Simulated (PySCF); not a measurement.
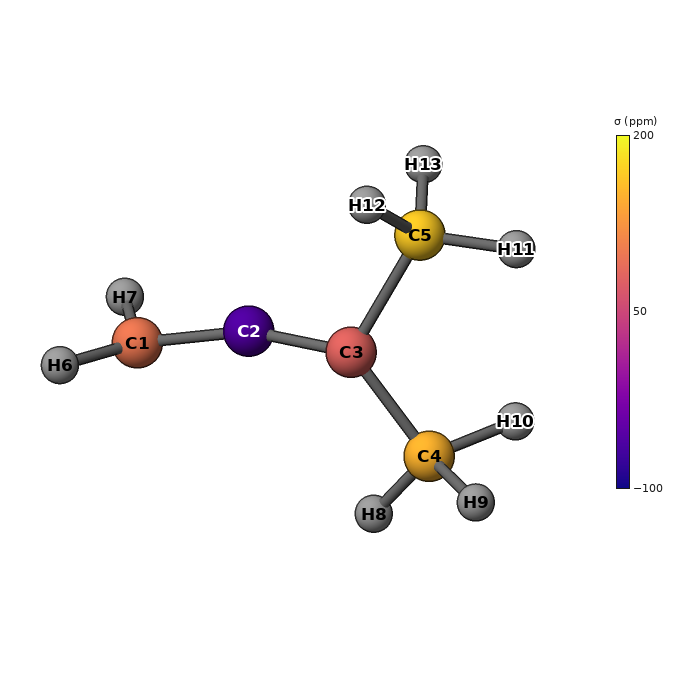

Atoms are coloured by their isotropic NMR shieldings (C only, the others grey). Geometry: a frame of a GFN2-xTB molecular-dynamics simulation, not a minimum. Level of theory: GIAO PBE0/pcSseg-1 NMR shielding, non-relativistic, gas phase (PySCF 2.14.0).

Q: Which C atom is the most shielded (lowest chemical shift)?

A: C5 (167.5 ppm).

Q: Which C atom is the least shielded (highest chemical shift)?

A: C2 (−57.3 ppm).

Q: How wide is the range of C shifts?

A: 224.8 ppm.

Give the isotropic NMR shieldings of the C atoms atom by atom.

```tsv
atom	σ (ppm)
C1	100.2
C2	−57.3
C3	80.5
C4	150.1
C5	167.5
```

Run time: the PBE0/pcSseg-1 NMR shielding run behind this (13 atoms in its input) took 22 s of wall time on one thread (processor not recorded).
